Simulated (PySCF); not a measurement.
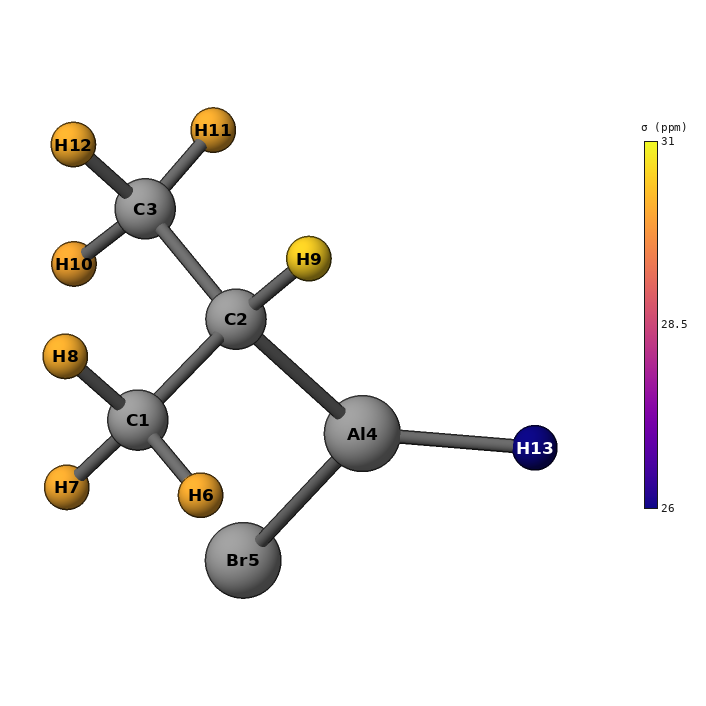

Atoms are coloured by their isotropic NMR shieldings (H only, the others grey). Computed geometry: PBE0-D3(BJ)/def2-SVP optimisation. No frequency run is at hand to confirm it as a minimum. Properties computed with GIAO PBE0/pcSseg-1 NMR shielding, non-relativistic, IEF-PCM cyclohexane (PySCF 2.14.0).

Which H atom is the most shielded (lowest chemical shift)?

H9 (30.54 ppm).

Which H atom is the least shielded (highest chemical shift)?

H13 (26.01 ppm).

How wide is the range of H shifts?

4.53 ppm.

List the isotropic NMR shieldings of the H atoms.

```
atom  σ (ppm)
  H6    30.12
  H7    30.11
  H8    30.16
  H9    30.54
 H10    30.05
 H11    30.13
 H12    30.16
 H13    26.01
```

The PBE0/pcSseg-1 NMR shielding run behind this (13 atoms in its input) needed 18 s on one thread (processor not recorded).
